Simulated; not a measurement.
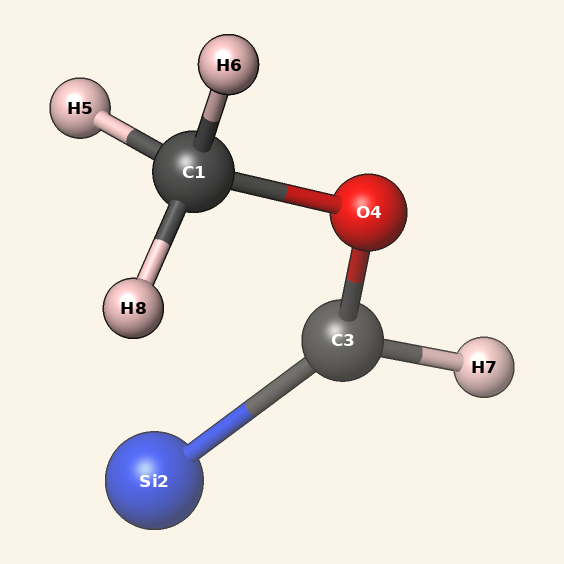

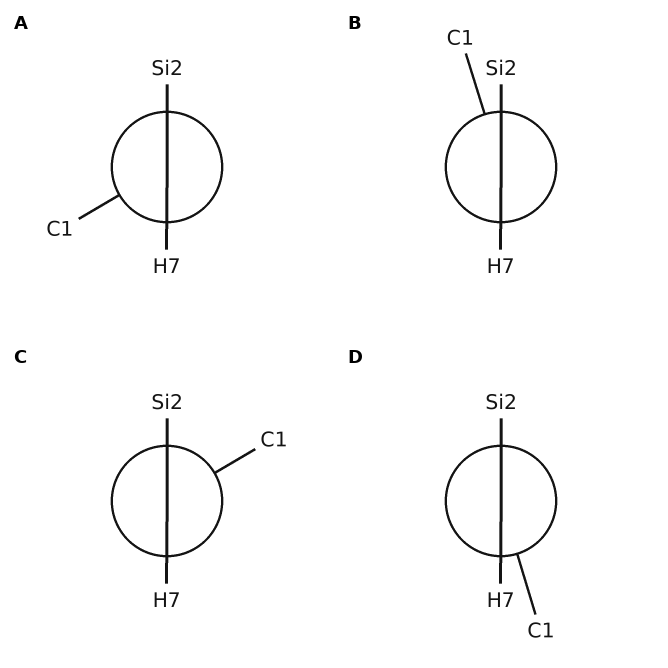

Atoms fade into the background with distance from the viewer. Bonds that would overlap in a projection are set slightly apart. The geometry was computed by an optimisation with PBE-D4/def2-SVP. No frequency run is at hand to confirm it as a minimum.

Q: Which Newman projection shows the view along C3–O4, with C3 in front?

A: B. The torsion angle Si2–C3–O4–C1 is 0°, synperiplanar (eclipsed).

Timing: the run behind this (8 atoms in its input) took 26 s (wall time) on 2 threads of Arm Neoverse V2. The host was shared, and the program was a development build.
